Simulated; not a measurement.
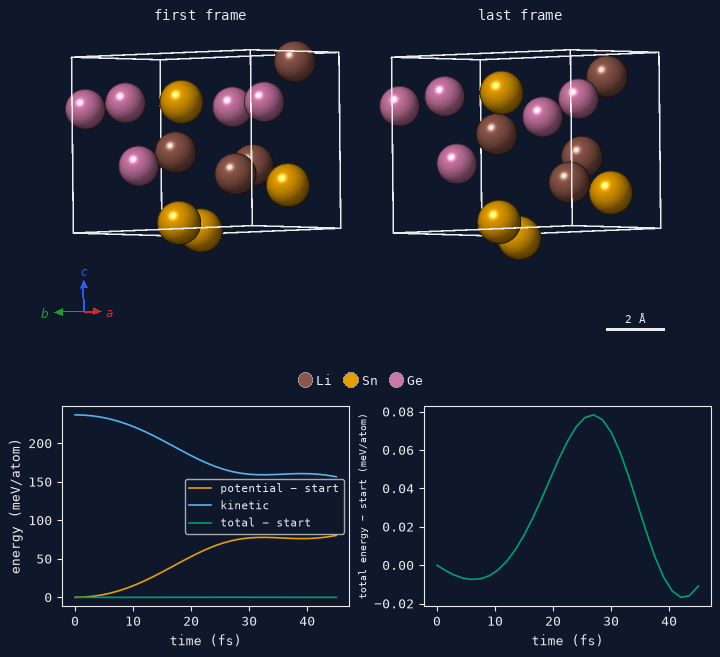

First-principles dynamics of an amorphous cell of composition LiSnGe (12 atoms in the cell), 45 fs long. Style: spheres-only. Shown: the simulation cell, from a free direction.

Theory: DFT, PAW plane waves, PBE. Run with plane-wave cutoff 420 eV; k-point mesh 2 × 2 × 3; Fermi-Dirac smearing 0.1 eV; constant energy (NVE); velocities drawn for 2000 K; time step 1.5 fs.

Question: How well is the energy conserved, and can the run be trusted?

Answer: The total energy stays between −0.017 and 0.078 meV per atom of its start. A straight-line fit has a slope that amounts to +0.016 meV per atom over 45 fs (under 0.1 % of the mean kinetic energy), and the ripple about it is 0.1 % of the kinetic energy's fluctuation. With a drift under 2 % and a ripple under 7 %, the integration is accurate. The mean temperature in the second half is 1367 K (standard deviation 39 K). The potential energy in the second half lies on average 75.1 meV per atom above the first frame.

Limits of the set-up: the k-point mesh may be coarse for a cell with partly filled bands; the periodic images lie only 6.1 Å apart, so the values are limited by the cell's size.

Cost: 4.9 min on 2 threads of Arm Neoverse N1, with other jobs on the host, peak memory 0.73 GiB.
